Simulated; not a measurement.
# I on the S site in MgS: how the atoms around it move

I on the S site in MgS, a crystal with space group F4̄3m: charge state +1, in a supercell of 72 atoms. The atoms were relaxed with LDA.

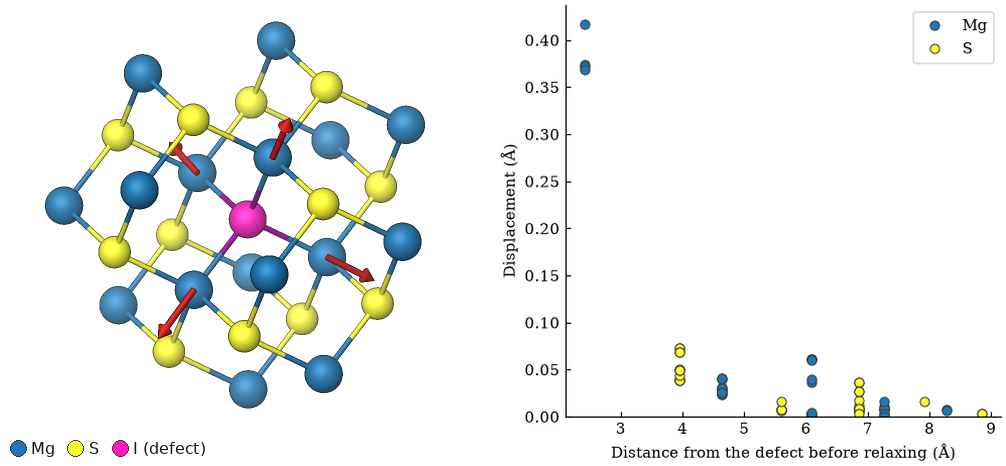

Left: the surroundings of the defect before relaxing, with arrows 4 times as long as the displacements. Right: how far each other atom moves.

The nearest neighbours of the I atom are four Mg. Their distance from it grows from 2.42 to 2.80 Å on average. The largest displacement of another atom is 0.42 Å; beyond 5.9 Å, half the shortest distance between a defect and its periodic image, no atom moves by more than 0.07 Å.

Cost of the run (relaxation of atoms, LDA, Mg36S35I, 72 atoms, charge +1, k-mesh 1×1×1, cutoff 420 eV): 97 s of wall time on 4 threads of Arm Neoverse V2, shared host.
